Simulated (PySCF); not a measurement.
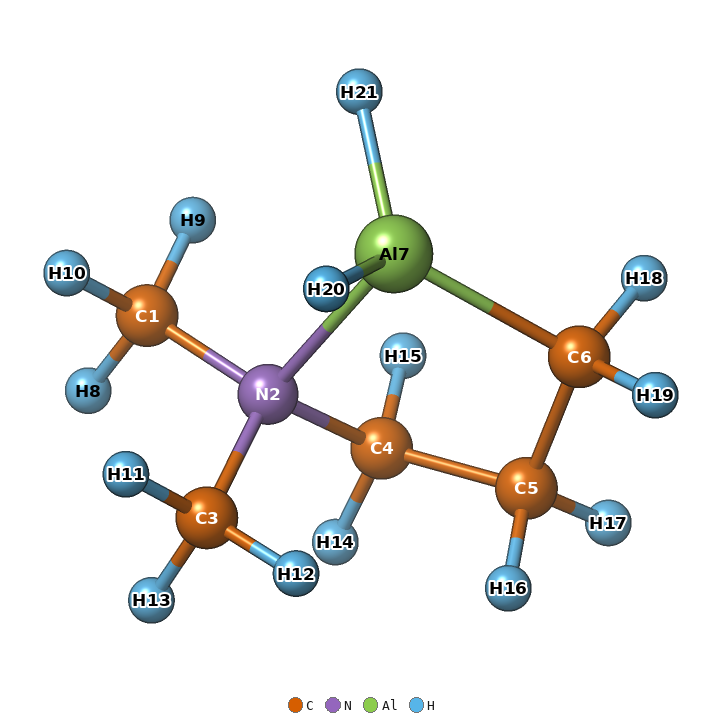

Computed geometry: PBE0-D3(BJ)/def2-SVP optimisation. No frequency run is at hand to confirm it as a minimum. Method: delta-SCF UKS SCAN, pcX-2 on the ionised atom, pcseg-1 elsewhere, spin-free X2C (PySCF 2.14.0).

Give the core-electron binding energies (to vacuum; p and d levels without spin–orbit splitting) of C1 1s, N2 1s, C4 1s, C5 1s, C6 1s, Al7 1s, Al7 2p.

```tsv
atom	level	binding energy (eV)
C1	1s	292.0
N2	1s	406.2
C4	1s	291.7
C5	1s	290.5
C6	1s	288.9
Al7	1s	1564.9
Al7	2p	78.6
```

Run time: the PySCF run behind this (21 atoms in its input) took 2.4 min of wall time on one thread (processor not recorded).
